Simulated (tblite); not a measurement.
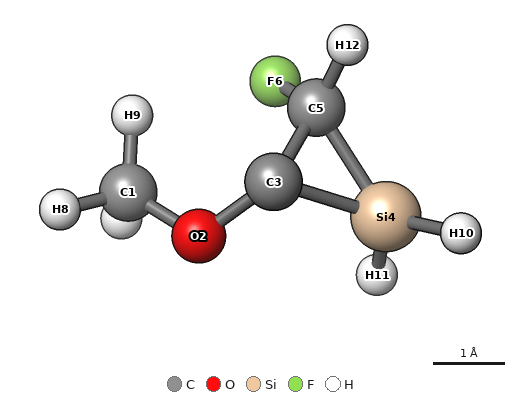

This is the input geometry for a relaxation of C3H6FOSi (multiplicity 2). Style: ball-and-stick. Shown face on.

All numbers below come from tblite 0.8.0, GFN2-xTB geometry optimisation, gas phase.

```xyz
12

C    -1.8014   -0.2981    0.2252
O    -0.6901   -0.5145    0.9689
C     0.3473    0.3733    0.8286
Si    1.8771   -0.4327    0.1118
C     0.7794    0.9158   -0.4820
F     0.0449    0.6634   -1.6460
H    -1.9802   -1.1195   -0.5115
H    -2.6896   -0.2879    0.9132
H    -1.8312    0.6507   -0.3195
H     3.0537   -0.1705    0.9297
H     1.6859   -1.7295   -0.5424
H     1.2055    1.9488   -0.5020
```

What does the optimiser find from here?

Over 67 geometry steps the energy falls by 12.4 kcal/mol. The atom that moves furthest after the best rigid fit is H11 (0.48 Å). Largest moves by element: H 0.48 Å, O 0.27 Å, Si 0.22 Å, C 0.19 Å, F 0.10 Å. Some distances before and after: Si4–C5 1.837 → 1.970 Å, C1–O2 1.355 → 1.414 Å, O2–C3 1.373 → 1.346 Å, C1–H7 1.118 → 1.094 Å. Bond angles that change, for instance: O2–C3–Si4 112.2° → 129.2°, C3–Si4–H11 116.5° → 130.1°, Si4–C5–F6 116.7° → 126.3°. Among other motions, torsion angles change about C1–O2 by about 40°. The run took 0.34 s on 1 thread of Arm Neoverse V1 (shared host).

Final geometry:

```xyz
12

C    -1.9400   -0.1764    0.2482
O    -0.8268   -0.3252    1.1075
C     0.3495    0.2328    0.7672
Si    1.9418   -0.5948    0.2446
C     0.7437    0.7583   -0.5387
F    -0.0295    0.6066   -1.6768
H    -1.8260   -0.7895   -0.6504
H    -2.8076   -0.5141    0.8131
H    -2.0756    0.8666   -0.0497
H     3.1358   -0.0330    0.8426
H     2.1578   -1.7848   -0.5663
H     1.1783    1.7527   -0.5674
```

The end point in the same view:

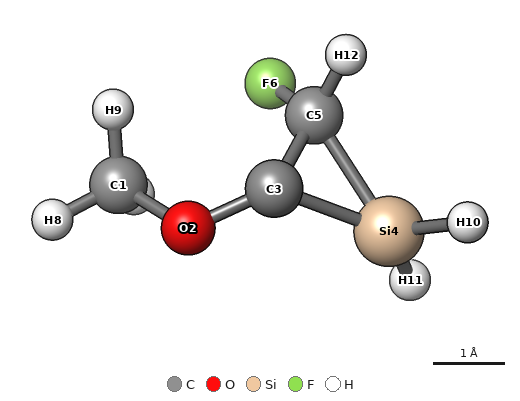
